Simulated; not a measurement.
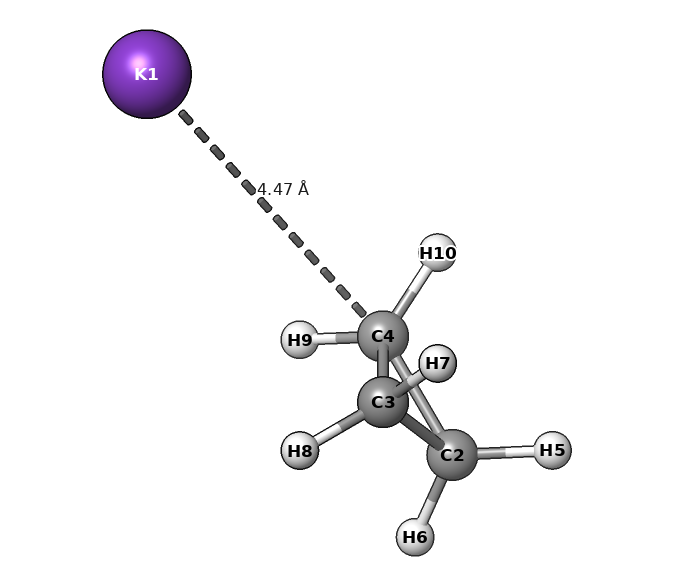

Two molecules or ions; the broken line marks their closest contact (measured against van der Waals radii). Charge +1, singlet. Geometry: a pair of rigid molecules at a changed separation. Program: an electronic-structure code.

Which two species are they?

Answer. K and C3H6 (`C1CC1.[K+]`).

Give the counterpoise-corrected interaction energy (kcal/mol, monomers kept as in the pair) with RHF-CCSD(T) (frozen core)/def2-TZVPPD; ωB97M-V/def2-TZVPPD.

```json
{"level": "RHF-CCSD(T) (frozen core)/def2-TZVPPD", "interaction energy (kcal/mol)": "−3.7"}
{"level": "ωB97M-V/def2-TZVPPD", "interaction energy (kcal/mol)": "−3.8"}
```

Run times: 6 timed runs behind this took 4.3 to 70 s of wall time each (median 12 s), on 4 threads of Intel Xeon Platinum 8488C. The hosts were shared, so the times are rough. The program was a development build.
